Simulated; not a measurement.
# Re/AlN/Al: current against voltage, part 4 of 5

Aim: the current through Re/AlN/Al at finite bias, with the potential solved under that bias. The lower electrode is Re hcp(0001), the upper one Al fcc(111); the barrier is AlN rock salt(111) (Al and Al faces). In the first transport cell, after relaxation, the nearest pair of electrode and barrier is Re–Al at 2.73 Å, at a slant, at the lower face and Al–Al at 2.78 Å, at a slant, at the upper one. All share a net of side 2.77 Å, which strains the lower electrode by +0.0 %, the upper one by -3.0 % and the barrier by -3.8 %, against typed lattice constants near PBE's. The first steps treat the bulk electrodes alone.

PBE DFT, plane waves, PAW files (the session's first sound run).

So far. Step 4 (Relaxation): The largest force component on a free atom ends at 0.017 eV/Å. At one or more of this run's solves the program warned of density in the dipole ramp over its bound, where dipole, forces and levels can be off. Step 5 (Current under bias): All 5 points reached self-consistency. On every other mesh point the currents change by up to 13 %. The leads' potential repeats within 84 meV, on the large side, so longer leads could move the currents.

## Step 6: T(E) of the junction

This step: PBE DFT, plane waves, PAW files; ballistic transmission by layer matching between semi-infinite leads.

System of this step: Re/AlN/Al. The cell holds 26 atoms: 11 Re, 12 Al and 3 N. Its edges and angles: a = 2.770 Å, b = 2.770 Å, c = 64.754 Å, α = 90.0°, β = 90.0°, γ = 120.0°. Regions: left electrode, 11 atoms (11 Re); barrier, 7 atoms (4 Al and 3 N); right electrode, 8 atoms (8 Al). Vacuum lies along c.

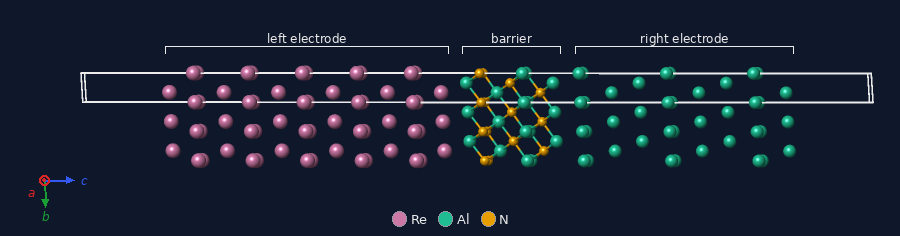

The cell of this step (rhenium pink, aluminium teal, nitrogen orange). 1×3×1 cells are drawn. Some periodic images of atoms are drawn too.

The relaxed core is set between ideal electrode layers (this cell holds 7 atomic planes between the electrodes; where that differs from the relaxed slab, whole periods were copied in or cut out without a new relaxation), which the solver continues as semi-infinite leads. A wide energy window on a coarse mesh (18×18) shows where the Fermi level lies against the barrier's bands; the projected density of states shows how far the metals' states reach in.

Input file input.yaml:

```yaml
crystal:
  lattice:
    - [2.77, 0.0, 0.0]
    - [-1.385, 2.3988903685, 0.0]
    - [0.0, 0.0, 64.7544758031]
  atoms:
    - { symbol: Re, position: [0.33333333, 0.66666667, 0.1081006357] }
    - { symbol: Re, position: [0.0, 0.0, 0.1427472482] }
    - { symbol: Re, position: [0.33333333, 0.66666667, 0.1773938607] }
    - { symbol: Re, position: [0.0, 0.0, 0.2120404731] }
    - { symbol: Re, position: [0.33333333, 0.66666667, 0.2466870856] }
    - { symbol: Re, position: [0.0, 0.0, 0.2813336981] }
    - { symbol: Re, position: [0.33333333, 0.66666667, 0.3159803106] }
    - { symbol: Re, position: [0.0, 0.0, 0.350626923] }
    - { symbol: Re, position: [0.33333333, 0.66666667, 0.3852735355] }
    - { symbol: Re, position: [0.0, 0.0, 0.419920148] }
    - { symbol: Re, position: [0.33333333, 0.66666667, 0.4534027355] }
    - { symbol: Al, position: [0.66666667, 0.33333333, 0.4875084151] }
    - { symbol: "N", position: [0.0, 0.0, 0.5066319698] }
    - { symbol: Al, position: [0.33333333, 0.66666667, 0.5243499943] }
    - { symbol: "N", position: [0.66666667, 0.33333333, 0.543122073] }
    - { symbol: Al, position: [0.0, 0.0, 0.5609223956] }
    - { symbol: "N", position: [0.33333333, 0.66666667, 0.5795668908] }
    - { symbol: Al, position: [0.66666667, 0.33333333, 0.5978021925] }
    - { symbol: Al, position: [0.0, 0.0, 0.6329878789] }
    - { symbol: Al, position: [0.33333333, 0.66666667, 0.6700998724] }
    - { symbol: Al, position: [0.66666667, 0.33333333, 0.7070664544] }
    - { symbol: Al, position: [0.0, 0.0, 0.7440330364] }
    - { symbol: Al, position: [0.33333333, 0.66666667, 0.7809996183] }
    - { symbol: Al, position: [0.66666667, 0.33333333, 0.8179662003] }
    - { symbol: Al, position: [0.0, 0.0, 0.8549327823] }
    - { symbol: Al, position: [0.33333333, 0.66666667, 0.8918993643] }
kpoints:
  mp_grid: { grid: [12, 12, 1] }
scf:
  occupations: { method: fermi_dirac, width: 0.1 }
  max_iter: 150
hamiltonian:
  xc: pbe
output:
  transmission:
    kmesh: [18, 18]
    e_range: [-2, 3]
    de: 0.1
    leads: [[4, 6], [22, 23]]
  dos: { projected: true, e_range: [-6, 5], de: 0.05 }
  write_potential: true
  write_density: true
  volumetric_format: npy
```

Started as:

```bash
$ dft run input.yaml --threads 4 --pin off --max-ram 16384MiB --backend cpu --events-out ev --progress --plain --runs-dir out
```

Numbers of over 12 decimals in the logs are rounded to 6 here.

Log:

```text
[...]
Crystal: 26 atoms, lattice volume = 430.289 Å³
Basis set: ecut = 420 eV, 8461 PW (Γ)
Bands: 134, of which v1, the nominal top of the filled ones, is band 108 counted from 1 (107 counted from 0)
Symmetry: 6 space group operations
[...]
k-points: 19 of 144 (time reversal used)
[...]
SCF iter   1: F=—  HF=-127155.986130 eV  |F-HF|=—  |Δ(HF+E_count)|=         —  Δρ=1.35e-2  dr2=1.57e2  ethr=1.77e-3  ⟨swp⟩=7.9  Hψ=11717  notcnv=0  defer=11
[...]
SCF iter   9: F=-127155.578466 eV  HF=-127155.578466 eV  |F-HF|=1.38e-8  |Δ(HF+E_count)|=   1.75e-8  Δρ=1.23e-6  dr2=2.20e-8  ethr=4.63e-11  ⟨swp⟩=13.7  Hψ=7573  notcnv=0
SCF 1 converged in 9 iterations: F = -127155.578466 eV  dr2 = 2.20e-8
[...]
transmission: 219 of 2183 steps passed
transmission: 437 of 2183 steps passed
[...]
transmission: 2183 of 2183 steps passed
[...]
SCF converged after 9 iterations
Free energy (F): -127155.578466 eV
[...]
Internal energy: -127155.138946 eV  (E = F + TS)
E sigma→0 (E₀):  -127155.358706 eV
Entropy (-TS):   -0.439520 eV (-16.905 meV/atom)
Fermi energy:    12.467272 eV
[...]
--- Band table (eV; the first three rows and the last of 19) ---
  k-point 0: bands = [... 104 lower, 11.4350, 11.5865, 11.5865, 11.6945, 11.6945, 11.9190, 12.2406, 12.5443, ... 22 higher]
  k-point 1: bands = [... 104 lower, 11.4669, 11.6025, 11.6495, 11.8091, 11.8610, 11.9310, 12.0129, 12.2226, ... 22 higher]
  k-point 2: bands = [... 104 lower, 11.7216, 11.7518, 11.9268, 11.9658, 11.9735, 12.1965, 12.2390, 12.4499, ... 22 higher]
  k-point 18: bands = [... 104 lower, 11.1359, 11.4395, 11.8707, 12.2455, 12.2886, 12.3100, 12.3639, 12.3907, ... 22 higher]
--- Transmission ---
  basis      : 61 plane waves across, 59 finite elements along
  points     : 37, standing for a mesh of 18 x 18
  energies   : 51 from -2.000000 to 3.000000 eV about the Fermi level, 0.100000 eV apart; the leads are filled to 0.000000 eV, and channels, transmission and decay are at 0.000000 eV
  crystal 0  : Re2, at the sites [4, 6], period 4.4870 Å, over 22.44 Å; its Hamiltonian steps by up to 81.1 meV: too much for a lead, lay more layers or, if its atoms are ordered, name the step of that order
    offset         : up to 0.0000 Å between an atom of the period and one for which it stands
    channels       : 1.314815e0 a spin
    conductance    : none, the energies end too early or step too widely for 300 K: set another output.transmission.e_range or a lower de, or, where they end at an eighth of basis.ecutwfc, a higher one
    slowest decay  : 0.0114 /Å at (0.1111, 0.1111)
  crystal 1  : Al1, at the sites [22, 23], period 2.3938 Å, over 19.15 Å; its Hamiltonian steps by up to 7.7 meV
[...]
channels       : 1.299383e0 a spin
[...]
slowest decay  : 0.0635 /Å at (0.3333, 0.2778)
  junction   : crystal 0 to crystal 1, 17.79 to 47.68 Å
    transmission   : 1.152381e-2 a spin
[...]
```

Elapsed: 1.7 min, on 4 threads of Arm Neoverse V2, shared host; peak memory 2.1 GiB.

This step gave:

```
free energy                                         : -127155.5785 eV
Fermi energy                                        : 12.47 eV
level to which the leads are filled                 : 0 eV from the Fermi level
transmission at the Fermi level (a spin, zone mean) : 0.01152
channels of the lower lead                          : 1.315
channels of the upper lead                          : 1.299
potential step in the lower lead                    : 81.1 meV
potential step in the upper lead                    : 7.7 meV
```

One spin. Table of transmission, zone mean by energy, zero at the Fermi level:

```tsv
energy (eV)	transmission, zone mean
-2.00	0.0273
-1.80	0.0274
-1.70	0.0208
-1.40	0.0113
-1.20	0.0273
-1.10	0.0250
-0.80	0.0107
-0.50	0.0121
-0.30	0.0166
-0.20	0.0102
-0.10	0.0153
0.00	0.0115
0.10	0.0118
0.40	0.00656
0.60	0.00519
0.90	0.00464
1.20	0.00304
1.50	0.00238
1.80	0.00200
2.10	0.00185
2.40	0.00175
2.70	0.00506
3.00	0.0131
```

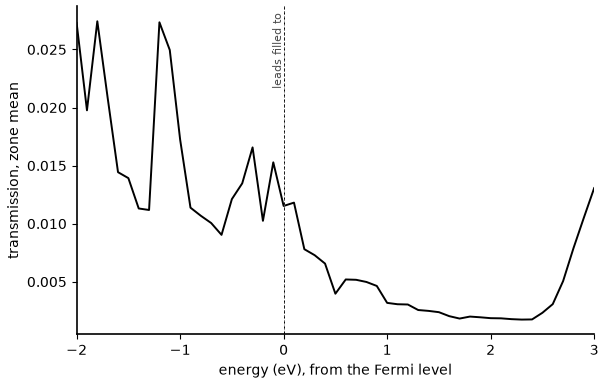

Transmission, zone mean, plotted against energy.

One spin. Open channels, zone mean against energy, zero at the Fermi level:

```tsv
energy (eV)	lower lead	upper lead
-2.00	1.48	1.09
-1.70	1.31	1.05
-1.40	1.44	1.13
-1.10	1.40	1.19
-0.80	1.75	1.24
-0.50	1.44	1.26
-0.20	1.41	1.24
0.00	1.31	1.30
0.10	1.28	1.30
0.40	1.27	1.43
0.60	1.30	1.47
0.90	1.30	1.50
1.20	1.17	1.52
1.50	1.10	1.52
1.80	1.11	1.61
2.10	1.11	1.60
2.40	1.28	1.71
2.70	1.65	1.80
3.00	1.70	1.85
```

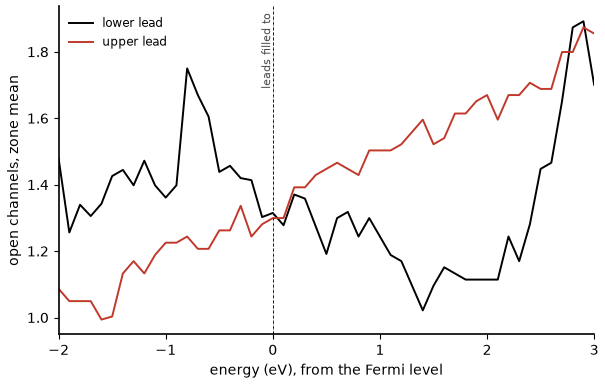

Open channels, zone mean, plotted against energy.

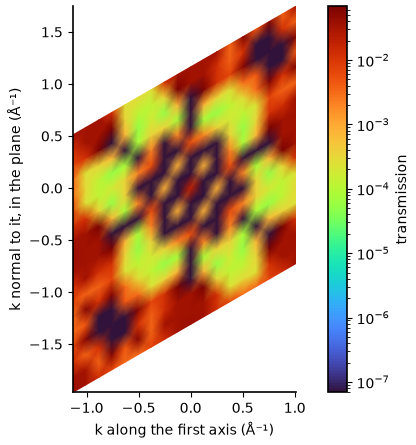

Transmission over k1 and k2. At 0.0000 eV from the Fermi level; zeros and values more than six decades under the largest are shown at that floor.

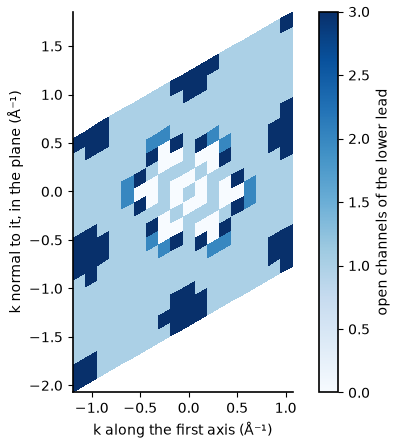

Open channels of the lower lead over k1 and k2. At 0.0000 eV from the Fermi level.

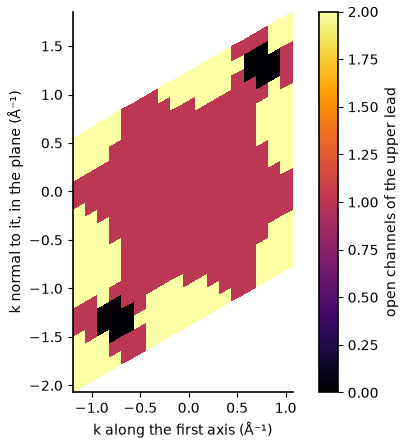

Open channels of the upper lead over k1 and k2. At 0.0000 eV from the Fermi level.

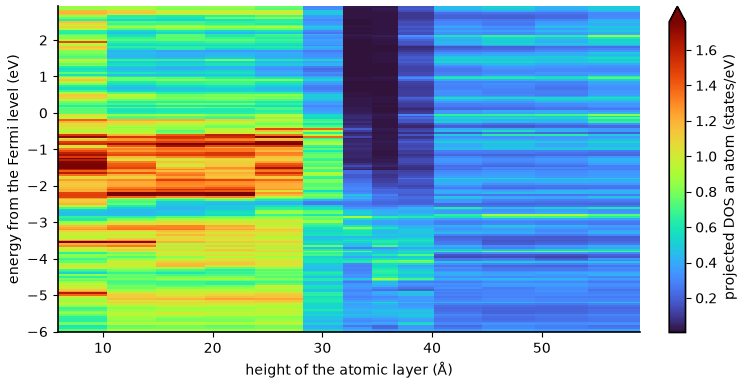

Projected DOS an atom over height of the atomic layer and energy from the Fermi level. Layers: Re Re Re Re Re Re Re Re Re Re Re Al N Al N Al N Al Al Al Al Al Al Al Al Al; projections on atoms miss part of the total, and the computed bands can run out at the top of the range; a column is the mean of 2 neighbouring layers, the last of those left over.

At the Fermi level the transmission is 0.012, as a zone mean for one spin on this coarse mesh. At the Fermi level the layers of this cell's barrier hold from 0.010 to 0.21 states an eV and atom. In the worse lead the potential repeats within 81 meV, which the program flags as too much for a lead, so G carries that doubt.

[end of part 4 of 5]

[Logs are printed without paths, hosts, clocks, repeated set-up lines and the standing remarks that a program may print on its own settings, such as how far it seeks lower states.]

[Hosts, paths, dates, database ids (printed as entryN), source tags and the programs' standing remarks are cut or masked in the printed files.]
